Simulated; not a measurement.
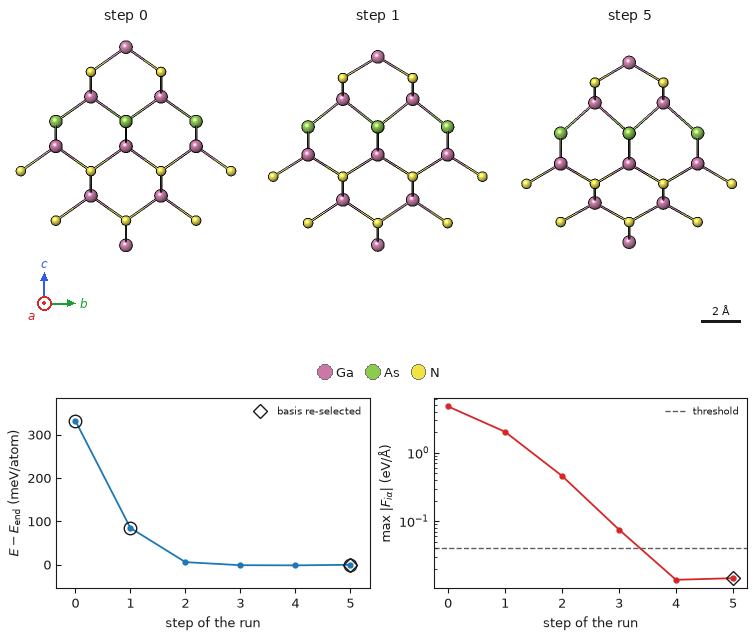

Frames of a relaxation of a crystal of Ga$_{5}$As$_{2}$N$_{3}$ (a generated structure, set up in I-4m2) (coarse preliminary run), marked on the history of the run. The picture is a ball-and-stick view of the atoms within 5.8 Å of the atom that moves most (axes of the conventional cell (2 times the calculation's cell)), seen along the a axis. Lengths and directions refer to the drawn axes.

Computed with DFT PBE, scalar-relativistic, plane waves, PAW.

The input:
```yaml
crystal:
  lattice:
    - [-1.82294052, 1.82294052, 12.89013606]
    - [1.82294052, -1.82294052, 12.89013606]
    - [1.82294052, 1.82294052, -12.89013606]
  atoms:
    - { symbol: Ga, position: [0.9, 0.9, 0.0] }
    - { symbol: Ga, position: [0.5, 0.5, 0.0] }
    - { symbol: Ga, position: [0.1, 0.1, 0.0] }
    - { symbol: Ga, position: [0.7, 0.7, 0.0] }
    - { symbol: Ga, position: [0.3, 0.3, 0.0] }
    - { symbol: As, position: [0.15, 0.65, 0.5] }
    - { symbol: As, position: [0.35, 0.85, 0.5] }
    - { symbol: "N", position: [0.55, 0.05, 0.5] }
    - { symbol: "N", position: [0.75, 0.25, 0.5] }
    - { symbol: "N", position: [0.95, 0.45, 0.5] }
basis:
  ecutwfc: 420
kpoints:
  mp_grid: { grid: [6, 6, 6] }
hamiltonian:
  xc: pbe
scf:
  occupations: { method: gaussian, width: 0.1 }
  lower_state_search: "off"
output:
  forces: true
  stress: true
  eigenvalues: true
relax:
  adjacent_minimum: "off"
  f_tol: 0.04
  max_steps: 70
  cell: { stress_tol: 0.4 }
```

Launched with:
```bash
dft run input.yaml --threads 4 --pin off --max-ram 8192MiB --backend cpu --events-out ev --progress --plain --runs-dir out
```

Describe the path.

The largest moves relative to the cell, 0.46 Å, are those of Ga1 and Ga3. Ga3 goes along −c. By element the largest moves are Ga 0.46 Å, N 0.26 Å, As 0.13 Å. The volume changes by −7.3 %, with a = b 3.646 → 3.562 Å (−2.3 %), c 25.780 → 25.040 Å (−2.9 %). Some distances before and after: Ga2–N10 2.233 → 2.039 Å, Ga1–N10 2.233 → 2.066 Å, Ga3–As6 2.233 → 2.384 Å. Bond angles that change, for instance: As6–Ga4–As6 109.5° → 96.6°, Ga3–As6–Ga3 109.5° → 96.6°, Ga2–N8–Ga2 109.5° → 121.7°. The space group stays I-4m2 (No. 119). The energy falls by 332 meV per atom in 4 accepted moves (5 points after the start). The largest force component goes from 4.7 to 0.015 eV/Å. The pressure goes from −0.29 to −0.07 GPa. At 1 point the geometry stayed and the basis and grid were re-selected for the new cell (energy shift of 1.3 meV per atom at most each time). Energy changes below include the shifts from bases selected anew. From step 0 to 1: Ga atoms move most (0.19 Å), volume −2.5 %, energy −247 meV per atom. From step 1 to 5: Ga atoms move most (0.27 Å), volume −4.9 %, energy −85.0 meV per atom.

```json
{"step": "0", "E − E(0), meV/atom": "0.00", "largest force component, eV/Å": "4.7463", "pressure, GPa": "-0.29", "volume, Å³/atom": "17.134", "note": ""}
{"step": "1", "E − E(0), meV/atom": "-247.22", "largest force component, eV/Å": "2.0228", "pressure, GPa": "-2.73", "volume, Å³/atom": "16.702", "note": ""}
{"step": "2", "E − E(0), meV/atom": "-326.09", "largest force component, eV/Å": "0.4593", "pressure, GPa": "-0.08", "volume, Å³/atom": "15.933", "note": ""}
{"step": "3", "E − E(0), meV/atom": "-333.14", "largest force component, eV/Å": "0.0754", "pressure, GPa": "0.33", "volume, Å³/atom": "15.840", "note": ""}
{"step": "4", "E − E(0), meV/atom": "-333.51", "largest force component, eV/Å": "0.0140", "pressure, GPa": "0.02", "volume, Å³/atom": "15.881", "note": ""}
{"step": "5", "E − E(0), meV/atom": "-332.20", "largest force component, eV/Å": "0.0147", "pressure, GPa": "-0.07", "volume, Å³/atom": "15.881", "note": "same geometry, new basis"}
```

Cost: the PBE cell relaxation behind this (10 atoms in its input) took 75 s of wall time on 4 threads of Arm Neoverse V1, with a peak memory of 0.68 GiB. The host was shared, and the program was a development build.
